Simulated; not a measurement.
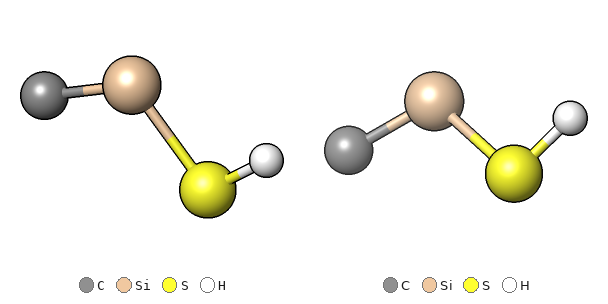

Two views of one molecule.

Charge −1, singlet. The geometry was computed by an optimisation with PBE0-D4/def2-TZVPD. No frequency run is at hand to confirm it as a minimum.

> Give the formula.

CHSSi(-), 4 atoms: 1 carbon, 1 hydrogen, 1 sulfur and 1 silicon.

> Give the symmetry (Schoenflies symbol).

Cs.

> Count the bonded pairs by element.

1 C–Si, 1 S–Si, 1 S–H. Sticks follow a distance rule.

> How many atoms are distinct by symmetry?

4: 1 C, 1 Si, 1 S, 1 H.

Cost: the PBE0-D4/def2-TZVPD run behind this (4 atoms in its input) took 22 s on 2 threads of Arm Neoverse V1. The host was shared, so the time is rough. The program was a development build.
